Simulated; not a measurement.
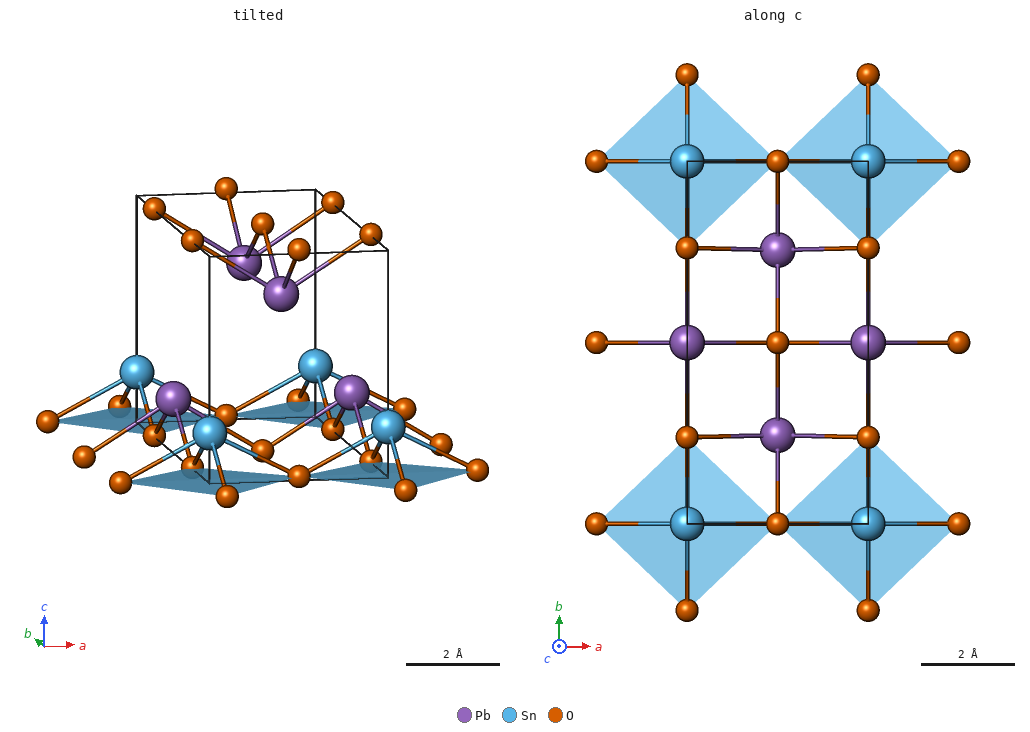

The figure gives a polyhedral picture of the atoms, viewed slightly off an axis and along the c axis. The frame is the conventional unit cell; atoms at its boundary are shown with their periodic copies. A few atoms beyond the faces are included.

SnPb$_{3}$O$_{4}$, space group Pmm2 (No. 25), a = 3.926 Å, b = 7.858 Å, c = 4.961 Å, α = 90.00°, β = 90.00°, γ = 90.00°. Origin of the cell: a structure type filled with these elements by a generator (whether the compound takes this form wasn't checked). Earlier steps of the study may have refined or changed the cell and positions. A calculation with the program used it as input.

This one geometry was computed with an electronic-structure code (DFT, plane waves, PAW) at five levels of theory: r2SCAN, PBE with spin-orbit coupling, HSE06, PBE and PBE0.

**Which level gives the highest pressure at this volume, and what does that say about its equilibrium volume?**

Highest: PBE with spin-orbit coupling (4.5 GPa) and PBE (4.7 GPa), which points to the largest equilibrium volume. Lowest, with the smallest volume: HSE06 (0.7 GPa) and PBE0 (0.6 GPa). Levels within 0.5 GPa of each other can't be told apart.

**How does the band gap change with the level of theory?**

PBE with spin-orbit coupling: a gap of 0.66 eV, indirect; PBE: a gap of 0.78 eV, indirect; r2SCAN: a gap of 1.07 eV, indirect; HSE06: a gap of 1.37 eV, indirect; PBE0: a gap of 2.03 eV, indirect.

**Collect the results in a table.**

| level | cutoff (eV) | k-mesh of the run's cell | gap (eV) | pressure (GPa) |
| --- | --- | --- | --- | --- |
| r2SCAN | 500 | 6×4×6 | 1.07 | 1.2 |
| PBE with spin-orbit coupling | 420 | 6×4×6 | 0.66 | 4.5 |
| HSE06 | 420 | 4×2×4 | 1.37 | 0.7 |
| PBE | 420 | 6×4×6 | 0.78 | 4.7 |
| PBE0 | 420 | 4×2×4 | 2.03 | 0.6 |

Gaps are taken on the k-mesh, the band path or extra points of each run.

Timing: 5 timed runs behind this (inputs of 8 atoms) took 7.4 to 48 s of wall time each (median 31 s), on 2 threads of AMD EPYC 7R13 (Zen 3), plus one NVIDIA H100 GPU for 3 of the runs. For example: r2SCAN single point, 28 s on 2 threads; PBE band structure, 31 s on 2 threads; PBE0 single point, 35 s on one NVIDIA H100 GPU, with 2 threads; HSE06 single point, 48 s on one NVIDIA H100 GPU, with 2 threads. This isn't a like-for-like benchmark. The hosts were shared with other jobs. The program was a development build.
